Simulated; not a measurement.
# InS (GaSe type monolayer): converging the G0W0 gap

Aim: see how the G0W0 gap of InS (GaSe type monolayer) on PBE moves with empty bands and screening cutoff, and what each rung costs.

Main program and level: unnamed code; G0W0 on PBE, plane waves, PAW; PAW set soft_1.

### Step 1. Set-up

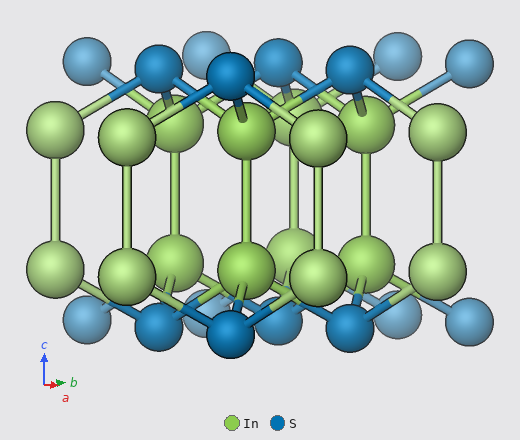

The cell as given, from the side, with the c axis up (indium green, sulfur blue). 2×2×1 cells are drawn. Some periodic images of atoms are drawn too.

The cell holds 4 atoms: 2 In and 2 S. Cell: a = 3.875 Å, b = 3.875 Å, c = 33.600 Å, α = 90.0°, β = 90.0°, γ = 120.0°. Vacuum lies along c.

The structure was relaxed with PBE-D3(BJ). The runs that relaxed it are not among those shown. The Coulomb interaction is cut off across the vacuum.

### Step 2. 146 empty bands, screening to 28 eV

G0W0 replaces the xc potential by the self-energy, built once from these orbitals. Only a window of levels is corrected, while the sums run over the empty bands that the input names. This step takes PAW set soft_1 files.

input.yaml reads:

```yaml
crystal:
  lattice:
    - [3.8746900943, 0.0, 0.0]
    - [-1.9373450472, 3.3555800535, 0.0]
    - [0.0, 0.0, 33.6]
  atoms:
    - { symbol: In, position: [0.3333333333, 0.6666666667, 0.5416468838] }
    - { symbol: In, position: [0.3333333333, 0.6666666667, 0.4583531162] }
    - { symbol: S, position: [0.6666666667, 0.3333333333, 0.5771880824] }
    - { symbol: S, position: [0.6666666667, 0.3333333333, 0.4228119176] }
  periodic: [true, true, false]
kpoints:
  mp_grid: { grid: [6, 6, 1] }
hamiltonian:
  xc: pbe
  pseudopotentials: { kind: paw, paw: { folder: soft_1 } }
scf:
  occupations: { method: fixed }
gw:
  n_empty_bands: 146
  ecut_chi: 28
  qp_bands: [v2, c2]
  qp_kpoints: band_edges
  screening: { model: contour_deformation }
```

Launch:

```console
> dft run input.yaml --threads 8 --pin off --max-ram 17510MiB --backend cpu --events-out ev --progress --plain --runs-dir out
```

Numbers of over 12 decimals in the logs are rounded to 6 here.

The log of the run:

```text
Engine: dft, aarch64-unknown-linux-gnu
Pseudopotentials: kind: paw
Pseudopotential: In, paw, valence charge 13, recommended cutoff 420 eV (normal), soft_1/In.paw
Pseudopotential: S, paw, valence charge 6, recommended cutoff 420 eV (normal), soft_1/S.paw
Functional definition: PBE
  parameter kappa = 0.804
  parameter beta = 0.066725
  exchange = pbe_x(kappa = kappa, mu = beta*pi^2/3)
  correlation = pbe_c(beta = beta)
Crystal: 4 atoms, lattice volume = 436.862 Å³
Basis set: ecut = 420 eV, 8657 PW (Γ)
Bands: 23, of which v1, the nominal top of the filled ones, is band 19 counted from 1 (18 counted from 0)
Symmetry: 12 space group operations
Space group: P-6m2 (ITA 187), of the structure as read, at distance tolerance 7.6e-5 Å
k-points: 7 of 36 (time reversal used)
Non-local potential: In, projectors of the file, l = 0: 2, l = 1: 2, l = 2: 2, l = 3: 1
Non-local potential: S, projectors of the file, l = 0: 2, l = 1: 2, l = 2: 1
PAW form: soft (Blöchl's): semilocal exchange-correlation on the pseudo side does not see the compensation charge
PAW one-centre angular grid: In, 590 points (default); XC on 64 Gauss nodes
PAW one-centre angular grid: S, 110 points (default); XC on 64 Gauss nodes
Initial density: superposition of atomic densities (neutral atoms: chi_scale 0, normalization atom)
Initial wavefunctions: pseudopotential atomic-orbital guess
Functional: x = pbe(κ = 0.804, μ = 0.219515), c = pbe(β = 0.066725)
SCF iter   1: F=—  HF=-13002.889012 eV  |F-HF|=—  |Δ(HF+E_count)|=         —  Δρ=1.88e-2  dr2=3.30e0  ethr=3.10e-3  ⟨swp⟩=7.3  Hψ=909  notcnv=0  defer=14
preconditioner: auto → Resta (q_TF=auto, 1.816 Å⁻¹)  ε∞=1.7  [insulator: Δε(μ)=2.036 eV  Ē_g=13.066 eV  n_scr=18 (ndim 8)  ℏωp=11.0 eV  f_vac=0.729  ε∞_Penn≈1.7  vacuum switching on, ρ_ref=1.2e-2 e/Å³]
SCF iter   2: F=—  HF=-13002.213933 eV  |F-HF|=—  |Δ(HF+E_count)|=   6.75e-1  Δρ=9.82e-3  dr2=9.66e-1  ethr=3.10e-3  ⟨swp⟩=5.0  Hψ=492  notcnv=0  defer=14
SCF iter   3: F=—  HF=-13002.075122 eV  |F-HF|=—  |Δ(HF+E_count)|=   1.39e-1  Δρ=5.06e-3  dr2=1.26e-1  ethr=2.54e-3  ⟨swp⟩=4.7  Hψ=378  notcnv=0  defer=14
SCF iter   4: F=—  HF=-13002.065615 eV  |F-HF|=—  |Δ(HF+E_count)|=   9.51e-3  Δρ=1.92e-3  dr2=1.33e-2  ethr=3.32e-4  ⟨swp⟩=3.7  Hψ=344  notcnv=0  defer=14
SCF iter   5: F=—  HF=-13002.066408 eV  |F-HF|=—  |Δ(HF+E_count)|=   7.92e-4  Δρ=2.74e-4  dr2=4.04e-4  ethr=3.49e-5  ⟨swp⟩=2.7  Hψ=284  notcnv=0  defer=14
SCF iter   6: F=—  HF=-13002.066591 eV  |F-HF|=—  |Δ(HF+E_count)|=   1.84e-4  Δρ=6.18e-5  dr2=1.52e-5  ethr=1.06e-6  ⟨swp⟩=3.4  Hψ=400  notcnv=0  defer=14
SCF iter   7: F=—  HF=-13002.066605 eV  |F-HF|=—  |Δ(HF+E_count)|=   1.35e-5  Δρ=1.02e-5  dr2=9.50e-7  ethr=4.00e-8  ⟨swp⟩=3.0  Hψ=356  notcnv=0  defer=14
SCF iter   8: F=—  HF=-13002.066605 eV  |F-HF|=—  |Δ(HF+E_count)|=   7.48e-8  Δρ=3.34e-6  dr2=1.02e-7  ethr=2.63e-10  ⟨swp⟩=16.3  Hψ=1098  notcnv=0
SCF iter   9: F=-13002.066605 eV  HF=-13002.066605 eV  |F-HF|=2.42e-9  |Δ(HF+E_count)|=   9.04e-9  Δρ=8.61e-7  dr2=3.41e-9  ethr=2.63e-10  ⟨swp⟩=3.0  Hψ=375  notcnv=0
SCF 1 converged in 9 iterations: F = -13002.066605 eV  dr2 = 3.41e-9
  greatest PAW one-centre occupation: 0.982 electrons in one spin orbital (limit 2), on the In atom at site 1 (counted from 0), in its partial waves of l = 2
NSCF: frozen V_eff on 7 k-points
G₀W₀ screening: q 1/7
[... further progress lines ...]
SCF converged after 9 iterations
Free energy (F): -13002.066605 eV
Harris-Foulkes:  -13002.066605 eV  (|F-HF|=2.42e-9)
Internal energy: -13002.066605 eV  (E = F + TS)
E sigma→0 (E₀):  -13002.066605 eV
Fermi energy:    -6.407403 eV
--- Per-component energies (eV) ---
  E_band       = -596.266295
  E_kinetic    = 646.661887
  E_local      = -64767.068115  (includes V_loc(G=0)·N_el)
  E_nonlocal   = 723.581568
  E_hartree    = 31858.889975
  E_xc         = -462.026033
  E_vxc        = -341.957078  (∫ρ·V_xc dr)
  E_paw        = -9636.850203  (= ΣΔE_a)
  E_vpaw       = -575.260602  (= ΣTr[D̂ρ^β])
  E_aug_tail   = 0.000293  (compensation charges beyond the density's cutoff)
  E_ewald      = 28634.744024
  E_smearing   = -0.000000  (= −TS)
  E_closure    = 0.000000  (closes the sum)
  Σ components = -13002.066605   (vs F -13002.066605, Δ=0.00e0)
--- Band table (eV; the first three rows and the last of 7) ---
  k-point 0: bands = [... 15 lower, -7.1193, -7.0579, -7.0579, -6.4925, -4.5500, -3.1141, -0.7844, -0.7844]
  k-point 1: bands = [... 15 lower, -7.9812, -7.4052, -7.3133, -6.4074, -3.7010, -2.4524, -1.6391, -0.6909]
  k-point 2: bands = [... 15 lower, -8.1856, -7.9009, -7.7603, -6.6648, -3.6524, -3.4159, -1.6145, -1.1932]
  k-point 6: bands = [... 15 lower, -9.3508, -8.1883, -7.7791, -7.2946, -3.6757, -2.8667, -2.1400, -1.0937]
--- G₀W₀: contour deformation, 6 samples at zero and on the imaginary axis and 2 off it, 36 q-points, 146 empty bands' worth ---
  eigenvalues of the whole cell's RPA ε∞ on this k-mesh (on a slab, of 1 + 4πα/V) = 1.1961, 2.4118, 2.4118; static W/v taken at q = 0 is 0.583765
  gw.qp_kpoints: band_edges: 7 of 7 stored k-points solved, in 1 pass; an edge of the gap read off the rows below is read off those points alone
    ik  band        ε_KS         Σx   Σc(E_QP)       V_xc       Z   E_QP_lin       E_QP  E_QP is
     0    18     -7.0579   -18.7063     2.4119   -16.0689  0.7465    -7.2846    -7.2834  root
     0    19     -6.4925   -15.9735     1.8587   -13.7637  0.7531    -6.8462    -6.8435  root
     0    20     -4.5500    -9.8813    -2.6174   -13.5242  0.7862    -3.5053    -3.5245  root
     0    21     -3.1141    -7.9305    -3.2095   -12.1540  0.7888    -2.0785    -2.1001  root
     1    18     -7.3133   -18.5136     2.4757   -15.7750  0.7435    -7.5778    -7.5761  root
     1    19     -6.4074   -16.1733     1.8645   -13.9896  0.7551    -6.7288    -6.7267  root
     1    20     -3.7010   -10.5234    -2.7672   -14.4953  0.7756    -2.4632    -2.4962  root
     1    21     -2.4524    -7.4734    -3.3317   -11.8409  0.7790    -1.3900    -1.4166  root
     2    18     -7.7603   -18.2354     2.6052   -15.3099  0.7373    -8.0833    -8.0805  root
     2    19     -6.6648   -16.1299     1.8599   -13.9560  0.7559    -6.9809    -6.9788  root
     2    20     -3.6524    -7.2503    -2.9637   -11.0013  0.7866    -2.8522    -2.8652  root
     2    21     -3.4159   -10.1679    -2.9649   -14.4419  0.7759    -2.0639    -2.1067  root
     3    18     -7.9604   -18.1206     2.6646   -15.1135  0.7344    -8.3061    -8.3028  root
     3    19     -7.2194   -15.3165     1.8184   -13.0989  0.7553    -7.6223    -7.6185  root
     3    20     -3.9708    -8.0227    -2.7504   -11.5128  0.7836    -3.2204    -3.2310  root
     3    21     -3.6490    -9.7726    -2.9160   -13.9676  0.7814    -2.3322    -2.3700  root
     4    18     -7.9595   -17.9433     2.6083   -14.9817  0.7334    -8.3163    -8.3127  root
     4    19     -6.4903   -16.3143     1.8703   -14.1471  0.7561    -6.7891    -6.7872  root
     4    20     -3.1179   -10.8445    -3.0028   -15.2211  0.7675    -1.6917    -1.7441  root
     4    21     -2.8004    -7.6675    -3.1151   -11.6866  0.7764    -1.8750    -1.8964  root
     5    18     -7.9070   -17.5467     2.8882   -14.2541  0.7141    -8.3182    -8.3115  root
     5    19     -7.0080   -15.7297     1.8376   -13.5429  0.7568    -7.3599    -7.3572  root
     5    20     -3.5176    -7.9373    -2.8374   -11.5317  0.7792    -2.7484    -2.7606  root
     5    21     -3.1222   -10.3572    -3.0151   -14.7577  0.7729    -1.6852    -1.7369  root
     6    18     -7.7791   -17.6217     2.8844   -14.3444  0.7163    -8.1780    -8.1720  root
     6    19     -7.2946   -15.1387     1.7002   -13.0699  0.7635    -7.6662    -7.6633  root
     6    20     -3.6757    -7.2372    -2.8354   -10.7410  0.7825    -2.9982    -3.0074  root
     6    21     -2.8667   -10.4528    -3.1148   -15.0048  0.7706    -1.3698    -1.4294  root
```

The job ended after 25 s (8 threads of Arm Neoverse V2, shared host; peak memory 2.5 GiB; 3 min of CPU time).

This step gave:

* bands summed: 165
* plane waves in the screening matrix: 155
* q-points in the mesh: 36
* G0W0 gap on the mesh: 3.202 eV
* k of the valence top: 0, 0.1667, 0
* k of the conduction bottom: 0, 0, 0
* starting gap on the mesh: 1.857 eV
* Z at the valence top: 0.7551
* Z at the conduction bottom: 0.7862
* least direct G0W0 gap on the computed points: 3.319 eV

The gap on the mesh goes from 1.86 eV to 3.20 eV, a correction of +1.34 eV. Between the two edge states, bare exchange in place of the xc potential would open the gap by 5.83 eV, and correlation takes back 4.48 eV.

### Step 3. 350 empty bands, screening to 50 eV

Another rung: the empty bands reach about as high as the screening cutoff, so the two stay in balance.

input.yaml, as its differences from that of step 2:

```diff
@@ -18,5 +18,6 @@
   occupations: { method: fixed }
+  convergence: { dr2_threshold: 1.0e-10 }
 gw:
-  n_empty_bands: 146
-  ecut_chi: 28
+  n_empty_bands: 350
+  ecut_chi: 50.0
   qp_bands: [v2, c2]
```

The log of the run:

```text
[...]
Crystal: 4 atoms, lattice volume = 436.862 Å³
Basis set: ecut = 420 eV, 8657 PW (Γ)
Bands: 23, of which v1, the nominal top of the filled ones, is band 19 counted from 1 (18 counted from 0)
Symmetry: 12 space group operations
[...]
k-points: 7 of 36 (time reversal used)
[...]
SCF iter   1: F=—  HF=-13002.889012 eV  |F-HF|=—  |Δ(HF+E_count)|=         —  Δρ=1.88e-2  dr2=3.30e0  ethr=3.10e-3  ⟨swp⟩=7.3  Hψ=909  notcnv=0  defer=14
[...]
SCF iter  11: F=-13002.066605 eV  HF=-13002.066605 eV  |F-HF|=2.73e-11  |Δ(HF+E_count)|=  3.82e-11  Δρ=4.05e-8  dr2=1.34e-11  ethr=1.00e-12  ⟨swp⟩=15.0  Hψ=1007  notcnv=0
SCF 1 converged in 11 iterations: F = -13002.066605 eV  dr2 = 1.34e-11
[...]
NSCF: frozen V_eff on 7 k-points
G₀W₀ screening: q 1/7
[... further progress lines ...]
SCF converged after 11 iterations
Free energy (F): -13002.066605 eV
[...]
Internal energy: -13002.066605 eV  (E = F + TS)
E sigma→0 (E₀):  -13002.066605 eV
Fermi energy:    -6.407389 eV
[...]
--- Band table (eV; the first three rows and the last of 7) ---
  k-point 0: bands = [... 15 lower, -7.1193, -7.0579, -7.0579, -6.4925, -4.5500, -3.1141, -0.7844, -0.7844]
  k-point 1: bands = [... 15 lower, -7.9812, -7.4052, -7.3133, -6.4074, -3.7010, -2.4524, -1.6391, -0.6908]
  k-point 2: bands = [... 15 lower, -8.1856, -7.9009, -7.7603, -6.6648, -3.6524, -3.4159, -1.6144, -1.1932]
  k-point 6: bands = [... 15 lower, -9.3508, -8.1883, -7.7791, -7.2946, -3.6757, -2.8666, -2.1400, -1.0937]
[...]
0    18     -7.0579   -18.7064     2.1872   -16.0689  0.7396    -7.5127    -7.5081  root
     0    19     -6.4925   -15.9735     1.6473   -13.7637  0.7465    -7.0621    -7.0550  root
     0    20     -4.5500    -9.8813    -2.8614   -13.5242  0.7801    -3.7585    -3.7685  root
     0    21     -3.1141    -7.9305    -3.4482   -12.1540  0.7851    -2.3277    -2.3387  root
     1    18     -7.3133   -18.5136     2.2551   -15.7751  0.7371    -7.8024    -7.7967  root
     1    19     -6.4074   -16.1734     1.6333   -13.9896  0.7486    -6.9644    -6.9578  root
     1    20     -3.7010   -10.5234    -3.0589   -14.4953  0.7694    -2.7713    -2.7881  root
     1    21     -2.4524    -7.4734    -3.5870   -11.8409  0.7766    -1.6574    -1.6718  root
[...]
6    18     -7.7791   -17.6217     2.6920   -14.3444  0.7101    -8.3779    -8.3645  root
     6    19     -7.2946   -15.1387     1.4157   -13.0699  0.7601    -7.9570    -7.9476  root
     6    20     -3.6757    -7.2372    -2.9823   -10.7410  0.7814    -3.1490    -3.1543  root
     6    21     -2.8666   -10.4528    -3.4774   -15.0048  0.7663    -1.7634    -1.7920  root
```

The job ended after 97 s (8 threads; peak memory 6.2 GiB; 12 min of CPU time).

Numbers from this step:

- bands summed: 369
- plane waves in the screening matrix: 339
- q-points in the mesh: 36
- G0W0 gap on the mesh: 3.189 eV
- k of the valence top: 0, 0.1667, 0
- k of the conduction bottom: 0, 0, 0
- starting gap on the mesh: 1.857 eV
- Z at the valence top: 0.7486
- Z at the conduction bottom: 0.7801
- least direct G0W0 gap on the computed points: 3.286 eV

Against the run with 6×6×1 mesh, 146 empty bands, screening to 28 eV, PAW set soft_1 files, the gap moves by −0.013 eV.

### Step 4. Convergence and cost

Times are wall times on 8 threads of Arm Neoverse V2, shared host, good to a factor of about two.

| mesh | files | frequency | bands summed | cutoff (eV) | start (eV) | G0W0 (eV) | time | host memory (GiB) |
| --- | --- | --- | --- | --- | --- | --- | --- | --- |
| 6×6×1 | PAW set soft_1 | contour deformation | 165 | 28 | 1.857 | 3.202 | 25 s | 2.5 |
| 6×6×1 | PAW set soft_1 | contour deformation | 369 | 50 | 1.857 | 3.189 | 97 s | 6.2 |

The parts of the quasiparticle energy at the two band edges (eV; QP = start + Σx + Σc − Vxc):

| run | edge | start | Σx | Σc | Vxc | Z | QP |
| --- | --- | --- | --- | --- | --- | --- | --- |
| 165 bands | valence top | -6.41 | -16.17 | 1.86 | -13.99 | 0.76 | -6.73 |
| 165 bands | conduction bottom | -4.55 | -9.88 | -2.62 | -13.52 | 0.79 | -3.52 |
| 369 bands | valence top | -6.41 | -16.17 | 1.63 | -13.99 | 0.75 | -6.96 |
| 369 bands | conduction bottom | -4.55 | -9.88 | -2.86 | -13.52 | 0.78 | -3.77 |

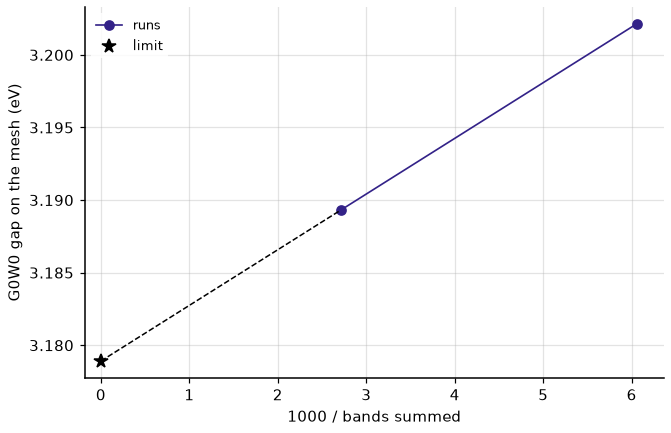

The gap against one over the number of bands; the dashed line carries the two highest rungs to the limit.

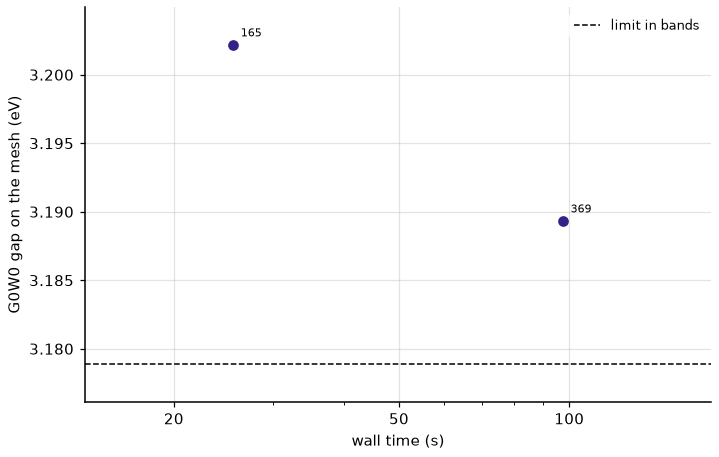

Result against wall time.

### Step 5. Summary of results

| Quantity | Value |
| --- | --- |
| 165 bands, 28 eV | 3.202 eV |
| 369 bands, 50 eV | 3.189 eV |
| estimated limit in bands and cutoff | 3.18 eV |
| mesh and start | 6×6×1, PBE |

What this shows: A line in one over the bands through the two rungs gives 3.18 eV, −0.01 eV from the top rung; with two points alone it is an unchecked estimate. The rungs stand 0.02 eV (165 bands) and 0.01 eV (369 bands) from it. From 165 to 369 bands the gap moves by −0.01 eV while the time grows 3.8-fold. Σc changes by −0.23 eV at the valence top and −0.24 eV at the conduction bottom, so the levels themselves move more than the gap between them. The mesh in the plane is coarse for a sheet; gap and any exciton binding can still move on denser ones. The many-body steps are scalar-relativistic: spin-orbit coupling is not in them.

[Paths, hosts, dates, memory and timing lines, banners, echoed tables and standing remarks are left out of the program output.]

[Logs are printed without paths, hosts, clocks, repeated set-up lines and the standing remarks that a program may print on its own settings, such as how far it seeks lower states.]

[Runs of the session that timed out or met a known fault of the program may be left out.]

[Cells called generated may have been cut or substituted from an entry of the Crystallography Open Database or the Materials Project.]

[Hosts, paths, dates, database ids (printed as entryN), source tags and the programs' standing remarks are cut or masked in the printed files.]
